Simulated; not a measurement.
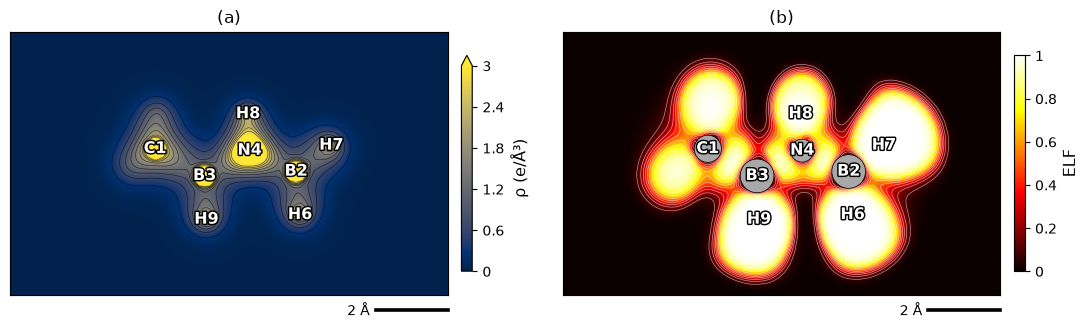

CH9B2NSi (SMILES BNBC[SiH3]). (a) total electron density; (b) electron localisation function on the plane of atoms B2, N4 and H8. Grey discs cover the atomic cores in the ELF map.

Geometry: PBE0-D3(BJ)/def2-SVP.

All numbers below come from isolated molecule in a Gaussian basis; Kohn-Sham density functional theory, functional PBE0.

Input

```
crystal:
  periodic: [false, false, false]
  atoms:
    - {symbol: C, position_ang: [1.651255, 0.653089, -0.164675]}
    - {symbol: B, position_ang: [-1.729065, -1.139827, 0.830020]}
    - {symbol: B, position_ang: [0.376444, -0.238446, -0.269203]}
    - {symbol: "N", position_ang: [-0.523350, -0.399242, 0.829549]}
    - {symbol: Si, position_ang: [1.270147, 2.386957, -0.817022]}
    - {symbol: H, position_ang: [-2.067390, -1.709600, -0.178693]}
    - {symbol: H, position_ang: [-2.395189, -1.186997, 1.838668]}
    - {symbol: H, position_ang: [-0.272134, 0.065333, 1.698500]}
    - {symbol: H, position_ang: [0.079458, -0.782714, -1.308203]}
    - {symbol: H, position_ang: [2.466204, 0.268302, -0.799434]}
    - {symbol: H, position_ang: [2.027076, 0.773400, 0.865911]}
    - {symbol: H, position_ang: [2.498091, 3.239401, -0.778643]}
    - {symbol: H, position_ang: [0.220289, 3.037006, 0.027442]}
    - {symbol: H, position_ang: [0.773654, 2.327009, -2.224879]}
basis:
  gaussian:
    orbitals: def2-SVPD
total_charge: 0
hamiltonian:
  xc: pbe0
output: {forces: true, orbitals: {seedname: orbitals}}
```

Run with:

```sh
dft run input.yaml --threads 2 --pin off --max-ram 4350MiB --events-out events.jsonl --progress --plain --runs-dir runs
```

### What does the map show?

- Atoms in the plane: C, B, N and H.
- B–N (1.41 Å): the density is about 1.9 e/Å³ at the midpoint; the ELF peaks at about 0.95 between the atoms, as expected for a polar covalent bond.
- C–B (1.56 Å): ρ is about 1.4 e/Å³ halfway; the ELF peaks at about 0.95 between the atoms (localised, covalent bonding).
- N–H (1.02 Å): the density is about 2.8 e/Å³ at the midpoint; the ELF climbs to about 1 towards the hydrogen, as it does in any bond to H (a covalent bond by its length).
- B–H (1.21 Å): ρ at the midpoint is about 1.2 e/Å³; the ELF climbs to about 1 towards the hydrogen (a covalent bond by its length).

Run time: the run behind this (14 atoms in its input) took 5.4 s on 2 threads of Intel Xeon at 2.7 GHz. The host was shared, and the program was a development build.
